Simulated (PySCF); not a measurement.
## Two runs on CH5B

System: CH5B, SMILES BC.
Method of the first run: TDDFT CAM-B3LYP/def2-SVPD, vertical, gas phase, core orbitals frozen in the response (PySCF 2.14.0).

The geometry comes from this level: PBE0-D3(BJ)/def2-SVP. Text and figures count atoms from 1; the logs count them from 0 in places.

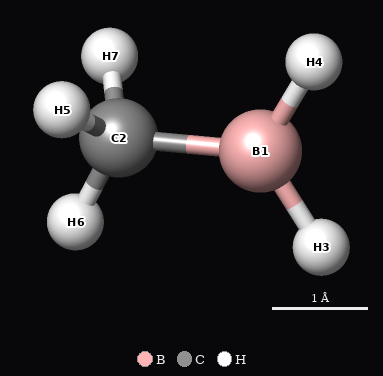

**Figure 1.** The structure (ball-and-stick view, seen at a tilt; atoms are numbered from 1 in the order of the input).

### The input, the first run
```
{"job": {"kind": "uv", "xc": "CAM-B3LYP", "basis": "def2-SVPD", "ip": true}, "charge": 0, "multiplicity": 1}
B      0.991585     0.099161    -0.076893
C     -0.553064    -0.081286    -0.021539
H      1.754640    -0.826672    -0.240876
H      1.467528     1.207736     0.044947
H     -0.935194     0.341643     0.925781
H     -0.925673    -1.108300    -0.133378
H     -1.011660     0.554701    -0.801750
```

The first line tells a small driver script what to run in PySCF; the rest is the geometry in Å.

Launched with:
```bash
OMP_NUM_THREADS=1 python <driver script> task.json out
```

Hardware: 1 CPU thread, shared host.

### Output (the first run)
```
coarse grid: 5272 points
cycle   1  E = -65.8146428921  dE = -1.351e-01  |g| = 2.251e-01  |ddm| = 2.669e+00
cycle   2  E = -65.8216216684  dE = -6.979e-03  |g| = 1.722e-01  |ddm| = 4.222e-01
cycle   3  E = -65.8291585464  dE = -7.537e-03  |g| = 1.659e-02  |ddm| = 1.964e-01
cycle   4  E = -65.8292559507  dE = -9.740e-05  |g| = 1.779e-03  |ddm| = 3.734e-02
cycle   5  E = -65.8292574284  dE = -1.478e-06  |g| = 4.844e-04  |ddm| = 5.328e-03
final grid: 49280 points
cycle   6  E = -65.8432480337  dE = -1.025e-05  |g| = 2.306e-03  |ddm| = 2.412e-02
cycle   7  E = -65.8432483791  dE = -3.455e-07  |g| = 2.051e-03  |ddm| = 5.385e-03
cycle   8  E = -65.8432494319  dE = -1.053e-06  |g| = 5.073e-05  |ddm| = 2.099e-03
cycle   9  E = -65.8432494329  dE = -1.048e-09  |g| = 2.080e-05  |ddm| = 2.107e-04
cycle  10  E = -65.8432494331  dE = -1.617e-10  |g| = 2.993e-06  |ddm| = 3.424e-05
converged SCF energy = -65.8432494331

Static polarisability (au): isotropic 29.768, principal 25.535 29.966 33.802

Singlet excitations
state   eV       nm        f      main configurations
  1   5.7549    215.4   0.00013   H->L 0.98
  2   6.2318    199.0   0.00121   H-1->L 0.98
  3   8.6318    143.6   0.01821   H->L+1 0.97
  4   9.0152    137.5   0.00299   H-3->L 0.97
  5   9.0540    136.9   0.11175   H-2->L 0.96
  6   9.1809    135.0   0.02759   H-1->L+1 0.92
  7   9.5759    129.5   0.09425   H->L+2 0.94
  8  10.1858    121.7   0.25008   H-1->L+2 0.93
  9  10.5582    117.4   0.12514   H->L+3 0.94
 10  10.6639    116.3   0.08512   H-2->L+1 0.70, H-2->L+2 0.14, H->L+4 0.12

Triplet excitations (Tamm-Dancoff, eV): 5.0737 5.6149 8.1486 8.4296
Vertical ionisation energy (delta-SCF) = 11.7962 eV
Vertical electron affinity (delta-SCF) = -0.7958 eV
```

The second run used a changed input.

### The two runs side by side

| quantity | the first run | the second run |
| --- | --- | --- |
| outcome | converged | converged |
| total energy (hartree) | −65.843249 | −65.846953 |
| HOMO (eV) | −10.43 | −11.82 |
| LUMO (eV) | −0.15 | 1.14 |
| dipole moment (D) | 0.68 | 0.69 |
| lowest excitation (eV) | 5.75 | 5.83 |
| SCF iterations | 10 | 10 |
| strongest computed line (eV) | 10.19 | 10.84 |
| basis functions | 80 | 80 |
| wall time (shared host) | 9.8 s | 11 s |

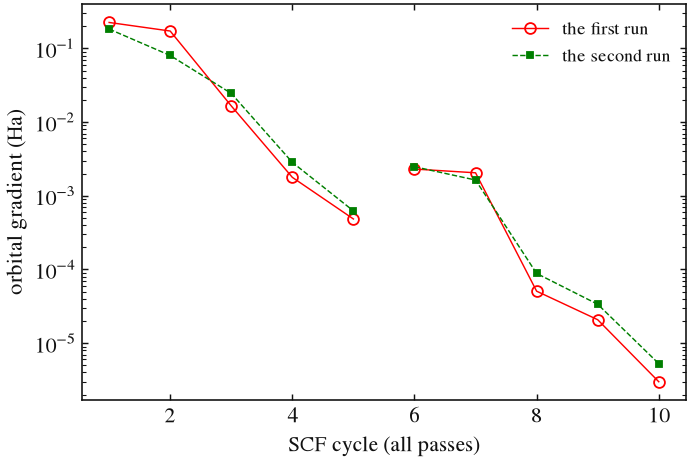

**Figure 2.** Convergence of the two runs: orbital gradient against the SCF cycle. A break in a curve parts two SCF passes (coarse and final grid). The first run takes 10 cycles in all, and the second run takes 10.

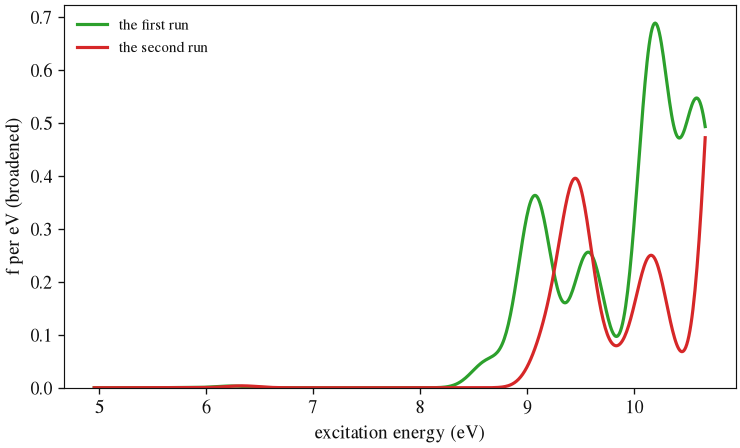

**Figure 3.** Absorption of the two runs from their computed states, each broadened by a Gaussian of 0.35 eV full width; the range ends where the shorter list of states ends.

Which change of the input explains these differences?

The change (lines with − go, lines with + come):
```diff
-"xc": "CAM-B3LYP"
+"xc": "LC-wPBE"
```

The total energies belong to different methods, so their difference says nothing on which is more stable or more accurate. The HOMO goes from −10.43 to −11.82 eV. The LUMO goes from −0.15 to 1.14 eV. The lowest excitation goes from 5.75 to 5.83 eV. The strongest computed line goes from 10.19 to 10.84 eV (the strongest in each run, whichever transition that is). The functional changes from CAM-B3LYP to LC-wPBE. The number of SCF iterations is the same.

### Output (the second run)
```
coarse grid: 5272 points
cycle   1  E = -65.8229201212  dE = -1.032e-01  |g| = 1.831e-01  |ddm| = 2.481e+00
cycle   2  E = -65.8332192228  dE = -1.030e-02  |g| = 8.024e-02  |ddm| = 3.217e-01
cycle   3  E = -65.8348971340  dE = -1.678e-03  |g| = 2.452e-02  |ddm| = 1.419e-01
cycle   4  E = -65.8351075165  dE = -2.104e-04  |g| = 2.843e-03  |ddm| = 5.156e-02
cycle   5  E = -65.8351119089  dE = -4.392e-06  |g| = 6.236e-04  |ddm| = 9.083e-03
final grid: 49280 points
cycle   6  E = -65.8469517670  dE = -1.009e-05  |g| = 2.480e-03  |ddm| = 2.215e-02
cycle   7  E = -65.8469527831  dE = -1.016e-06  |g| = 1.636e-03  |ddm| = 5.006e-03
cycle   8  E = -65.8469534380  dE = -6.549e-07  |g| = 8.829e-05  |ddm| = 1.877e-03
cycle   9  E = -65.8469534413  dE = -3.313e-09  |g| = 3.371e-05  |ddm| = 2.073e-04
cycle  10  E = -65.8469534418  dE = -4.316e-10  |g| = 5.268e-06  |ddm| = 6.494e-05
converged SCF energy = -65.8469534418

Static polarisability (au): isotropic 28.954, principal 25.011 29.122 32.730

Singlet excitations
state   eV       nm        f      main configurations
  1   5.8308    212.6   0.00013   H->L 0.96
  2   6.3382    195.6   0.00135   H-1->L 0.97
  3   9.1956    134.8   0.03244   H->L+1 0.93
  4   9.4608    131.1   0.13538   H-2->L 0.96
  5   9.4806    130.8   0.00415   H-3->L 0.95
  6   9.8114    126.4   0.01563   H-1->L+1 0.84, H-1->L+2 0.11
  7  10.1622    122.0   0.09220   H->L+2 0.84
  8  10.8397    114.4   0.34944   H-1->L+2 0.82, H-1->L+1 0.11
  9  11.0975    111.7   0.12411   H->L+3 0.89
 10  11.1682    111.0   0.06761   H-2->L+1 0.49, H-2->L+2 0.28, H->L+5 0.10

Triplet excitations (Tamm-Dancoff, eV): 5.0163 5.5878 8.4973 8.8750
Vertical ionisation energy (delta-SCF) = 11.9464 eV
```

Hardware for the timed runs behind this: one thread of Arm Neoverse V2. The machines were shared with other jobs.
